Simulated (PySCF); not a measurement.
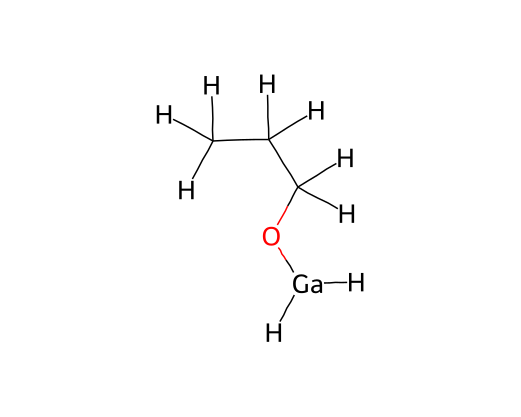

The drawing above gives the connectivity. Computed geometry: PBE0-D3(BJ)/def2-SVP optimisation. No frequency run is at hand to confirm it as a minimum.

Describe the 3D structure.

Formula C₃H₉GaO. SMILES: `CCC[O][GaH2]`. The point group is C1. Coordination: 3 C tetrahedral; 1 O bent; 1 Ga trigonal planar.

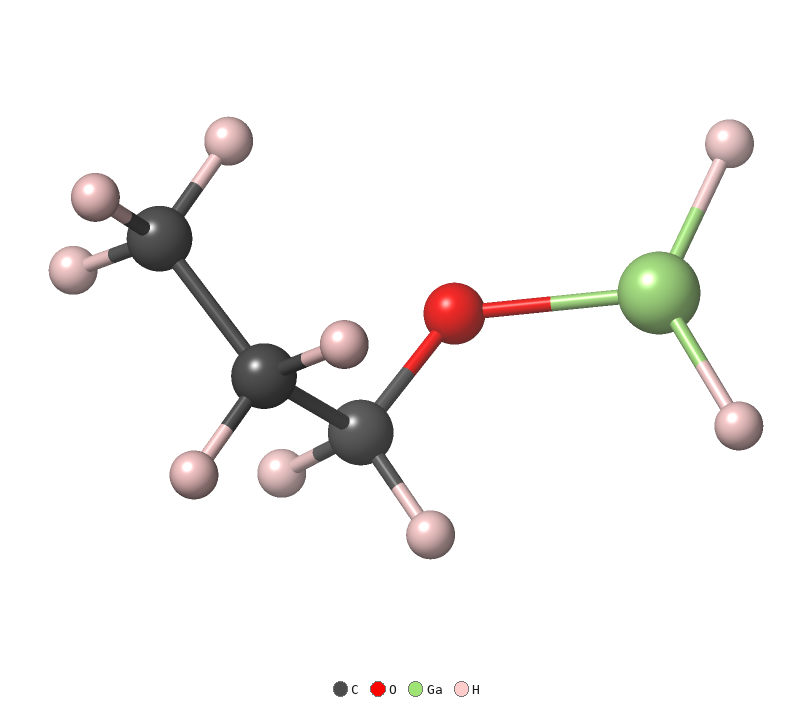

Time and hardware: the PBE0-D3(BJ)/def2-SVP geometry optimisation behind this took 2.9 min of wall time on one thread of Arm Neoverse V1. Shared host.
